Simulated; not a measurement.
# States layer by layer in six layers of 2H-MoSe₂

The density of states of six layers of 2H-MoSe₂, projected onto the atoms of each layer (PBE-D3(BJ), 18 × 18 k-points in the plane). Symbols along the top name the layers, the dashed line is the valence edge. The brightest or darkest 1 % of values share one colour.

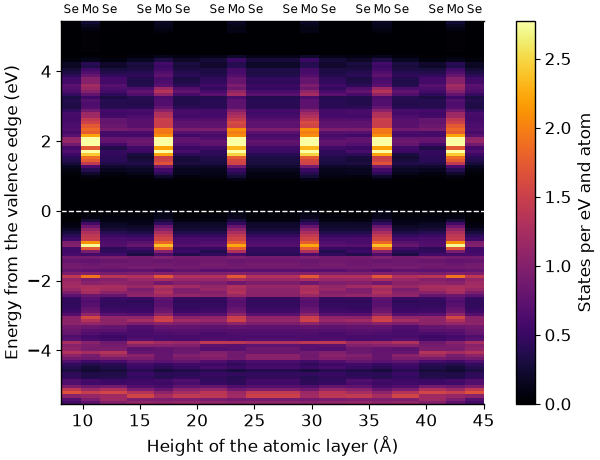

On this mesh of k-points the gap is 0.83 eV, and no layer has states in it. In the top 1 eV of the valence band the Mo layers at 10.7, 17.0, 36.1 and 42.5 Å have the most states per atom (0.99 per eV), in the lowest 1 eV of the conduction band six of the Mo layers (1.21).

Unless a measurement is named, the values are calculated.

The run (SCF, bands and DOS, PBE-D3(BJ), MoSe2, 18 atoms, k-mesh 18×18×1, cutoff 420 eV) took 5.3 min on 4 threads of Arm Neoverse V1, shared host.
